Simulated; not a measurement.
# Calculations on AlPNH7

### Relaxation

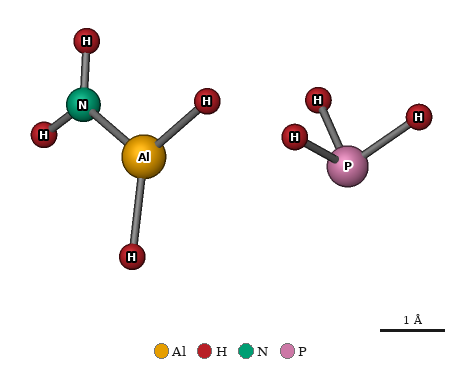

This is the input geometry for a relaxation of AlPNH$_{7}$. Style: ball-and-stick. Shown from a free direction.

The run was meant to prepare an end point of a later path (reaction) calculation, from a guessed geometry; whether the relaxed structure still is that end point isn't judged here.

Computed with RKS BLYP/6-31G*.

Input
```yaml
crystal:
  periodic: [false, false, false]
  atoms:
    - { symbol: Al, position_ang: [-0.065786, -0.267411, -0.137746] }
    - { symbol: H, position_ang: [-0.160365, -0.404707, 1.423424] }
    - { symbol: H, position_ang: [1.299431, -0.059091, -0.927122] }
    - { symbol: "N", position_ang: [-1.591586, -0.297564, -1.076673] }
    - { symbol: H, position_ang: [-2.519007, -0.41192, -0.668558] }
    - { symbol: H, position_ang: [-1.661076, -0.141898, -2.083512] }
    - { symbol: P, position_ang: [-0.126078, 2.882927, 1.34679] }
    - { symbol: H, position_ang: [-1.537112, 2.858107, 1.066242] }
    - { symbol: H, position_ang: [-0.327247, 3.11841, 2.750103] }
    - { symbol: H, position_ang: [-0.074274, 1.463547, 1.535051] }
basis:
  gaussian: { orbitals: "6-31G*" }
hamiltonian:
  xc: blyp
relax:
  f_tol: 0.03
  max_steps: 50
```

Run as
```bash
dft run input.yaml --threads 2 --pin off --max-ram 3072MiB --backend cpu --events-out ev --progress --plain --runs-dir out
```

### Where does the relaxation end?

After 36 accepted moves (41 points after the start) the energy has fallen by 22.7 kJ/mol. The largest force component goes from 0.51 to 0.016 eV/Å. The line search rejected the trial steps at points 14, 17, 18, 21, 27 of the run, counted from 0. The forces were under the threshold at step 19 (counted from 0), but the run went on from there. The atom that moves furthest after the best rigid fit is H10 (1.72 Å). By element the largest moves are H 1.72 Å, P 0.77 Å, Al 0.28 Å, N 0.22 Å. Some distances before and after: Al1–P7 3.483 → 4.326 Å, Al1–H2 1.570 → 1.594 Å, P7–H10 1.433 → 1.437 Å. Cost: 49 s on 2 threads of Arm Neoverse V1, with other jobs on the host, peak memory 0.11 GiB.

History of the run:

| step | E − E(0), kJ/mol | largest force component, eV/Å | note |
| --- | --- | --- | --- |
| 0 | 0.00 | 0.5137 |  |
| 1 | -11.01 | 0.2105 |  |
| 2 | -15.07 | 0.1120 |  |
| 3 | -18.11 | 0.1767 |  |
| 4 | -19.46 | 0.2789 |  |
| 5 | -20.11 | 0.1451 |  |
| 6 | -20.14 | 0.1094 |  |
| 7 | -20.49 | 0.0551 |  |
| 8 | -20.69 | 0.0439 |  |
| 9 | -20.82 | 0.0893 |  |
| 10 | -20.88 | 0.0996 |  |
| 12 | -20.99 | 0.1073 |  |
| 13 | -21.04 | 0.1095 |  |
| 15 | -21.12 | 0.0726 |  |
| 17 | -21.03 | 0.2776 | rejected |
| 18 | -20.97 | 0.2094 | rejected |
| 20 | -21.27 | 0.0466 |  |
| 21 | -21.25 | 0.1768 | rejected |
| 23 | -21.37 | 0.0314 |  |
| 25 | -21.47 | 0.1020 |  |
| 26 | -21.49 | 0.1243 |  |
| 28 | -21.78 | 0.0811 |  |
| 30 | -22.02 | 0.1923 |  |
| 31 | -22.12 | 0.1639 |  |
| 33 | -22.55 | 0.1142 |  |
| 34 | -22.57 | 0.1136 |  |
| 36 | -22.67 | 0.0307 |  |
| 38 | -22.71 | 0.0684 |  |
| 39 | -22.73 | 0.0318 |  |
| 41 | -22.75 | 0.0163 |  |

The structure at the end:

```xyz
10

Al   -0.2591   -0.4489   -0.0392
H    -0.4621   -0.9775    1.4510
H     1.1148    0.0887   -0.6441
N    -1.6823   -0.4865   -1.1304
H    -2.6124   -0.8147   -0.8655
H    -1.6797   -0.1841   -2.1057
P    -0.2734    3.4317    1.8728
H    -1.2941    3.0133    0.9503
H    -0.3987    2.2406    2.6674
H     0.7838    2.8780    1.0715
```

After the run, drawn alike:

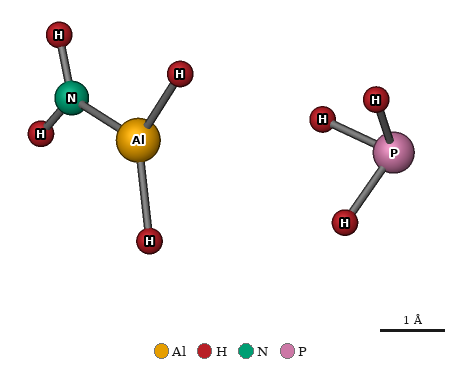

### Relaxation

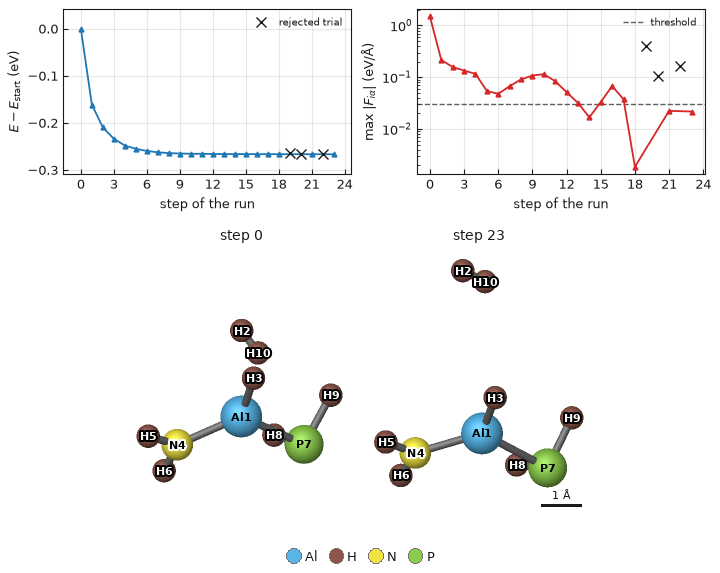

First and last geometry of a relaxation of AlPNH₇, with the history of the run. The picture is a ball-and-stick view, seen from a free direction.

The run was meant to prepare an end point of a later path (reaction) calculation, from a guessed geometry; whether the relaxed structure still is that end point isn't judged here.

All numbers below come from RKS BLYP/6-31G*.

Input
```yaml
crystal:
  periodic: [false, false, false]
  atoms:
    - { symbol: Al, position_ang: [-0.191933, 0.658119, -0.319547] }
    - { symbol: H, position_ang: [-0.397797, 0.077687, 2.375] }
    - { symbol: H, position_ang: [1.144871, -0.20986, -0.351769] }
    - { symbol: "N", position_ang: [-1.639746, -0.028202, -1.128274] }
    - { symbol: H, position_ang: [-1.659114, -0.951225, -1.565144] }
    - { symbol: H, position_ang: [-2.55252, 0.420251, -1.216835] }
    - { symbol: P, position_ang: [-0.269951, 2.814776, 0.481144] }
    - { symbol: H, position_ang: [-1.45234, 2.639535, 1.278845] }
    - { symbol: H, position_ang: [0.62954, 2.582938, 1.57453] }
    - { symbol: H, position_ang: [-0.374111, 0.736381, 2.10005] }
basis:
  gaussian: { orbitals: "6-31G*" }
hamiltonian:
  xc: blyp
relax:
  f_tol: 0.03
  max_steps: 50
output:
  orbitals: {}
```

Launched with:
```bash
dft run input.yaml --threads 2 --pin off --max-ram 3072MiB --backend cpu --events-out ev --progress --plain --runs-dir out
```

Read the history and describe the run.

It converged. After 20 accepted moves (23 points after the start) the energy has fallen by 0.266 eV. The largest force component goes from 1.5 to 0.022 eV/Å. The line search rejected the trial steps at points 19, 20, 22 of the run, counted from 0. The forces were under the threshold at step 14 (counted from 0), but the run went on from there. H10 moves most after the best rigid fit: 2.02 Å. By element the largest moves are H 2.02 Å, P 0.69 Å, Al 0.49 Å, N 0.23 Å. Among the contacts that change: Al1–P7 2.302 → 2.368 Å, H2–H10 0.714 → 0.749 Å, P7–H9 1.435 → 1.439 Å. The run took 30 s on 2 threads of Arm Neoverse V1, with other jobs on the host, peak memory 0.11 GiB.

### Path

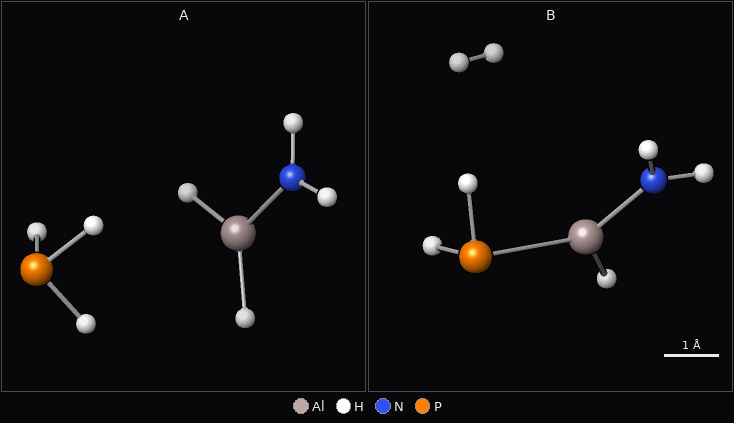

The two relaxed end points of a path for AlPNH₇, made up at the start of AlNH4 and PH3. Style: ball-and-stick. Shown from a free direction.

These are results of RKS BLYP/6-31G*, not measurements.

Run with 5 movable images; climbing image; force threshold 0.03 eV/Å; iteration limit 60.

Start:
```xyz
10

Al   -0.2363   -0.4410   -0.0412
H    -0.4524   -0.9813    1.4430
H     1.1383    0.1188   -0.6241
N    -1.6439   -0.4911   -1.1520
H    -2.5729   -0.8335   -0.9017
H    -1.6322   -0.1829   -2.1254
P    -0.3293    3.4275    1.8931
H    -1.3315    3.0009    0.9543
H    -0.4491    2.2300    2.6789
H     0.7462    2.8929    1.1032
```

End:
```xyz
10

Al   -0.3039    1.0601   -0.8001
H     0.3253   -1.0420    3.4976
H     1.1574    0.5080   -1.1269
N    -1.6924    0.0252   -1.2719
H    -1.5916   -0.8866   -1.7217
H    -2.6801    0.2367   -1.1246
P    -0.6822    3.2368    0.0520
H    -1.8123    2.8606    0.8599
H     0.2602    3.0771    1.1279
H     0.2565   -0.3354    3.7360
```

Question: What barrier does the band find between them, and by what path?

Answer: The highest point, image 3, lies 1.20 eV above the start and 1.40 eV above the end; the end is at −0.20 eV relative to the start. Breaking: Al1–H2 (1.59 → 1.74 at the top → 4.83 Å), P7–H10 (1.44 → 1.88 at the top → 5.22 Å). Forming: Al1–P7 (4.33 → 2.57 at the top → 2.37 Å), H2–H10 (4.07 → 1.09 at the top → 0.75 Å). The band is converged.

Energies of the converged images:

```csv
image,path (Å),E (eV)
0,0.00,0.000
1,1.65,0.014
2,3.30,0.068
3,4.96,1.196
4,6.60,0.117
5,8.25,-0.191
6,9.90,-0.203
```

The geometry at the top of the path:

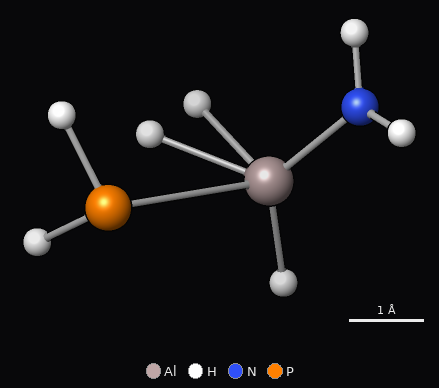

Limits of the set-up: the start holds two separate molecules, 3.3 Å apart at their closest, whose relative position is a soft coordinate and is computed without a dispersion correction.

The run took 2.3 min on 2 threads of Arm Neoverse V1, on a shared host, peak memory 0.094 GiB.
